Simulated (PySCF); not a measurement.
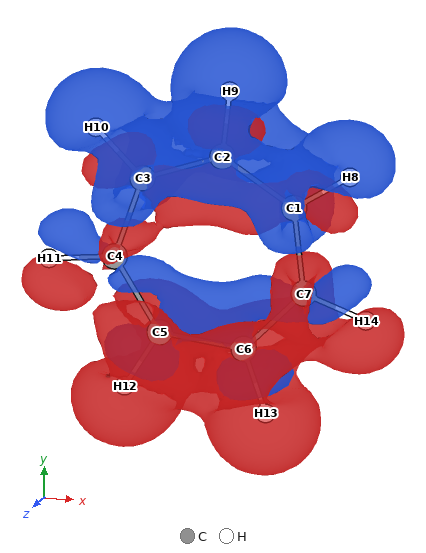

*C7H7, charge +1, SMILES `[cH+]1cccccc1`. Change of the electron density in a uniform field of 0.26 V/Å, surfaces at ±0.0015 e/Å³ (blue: gain, red: loss).*

Method: PBE0/def2-SVPD; geometry: GFN2-xTB; program: PySCF. No frequency check shows the geometry to be a minimum.

The field was applied in both directions; the picture shows the one opposite to the script's first.

> Along which Cartesian direction does the field point?

Along −y: electrons gather on the +y side, against the field.

> What dipole is induced, and what polarisability does it imply?

The induced dipole is 1.14 D (along the field); α along this axis, from the fields in both directions, is 90 bohr³ (13.3 Å³).

Cost: the PySCF run behind this (14 atoms in its input) took 76 s of wall time on one thread of Arm Neoverse V1. The host was shared with other jobs, which can slow a run.
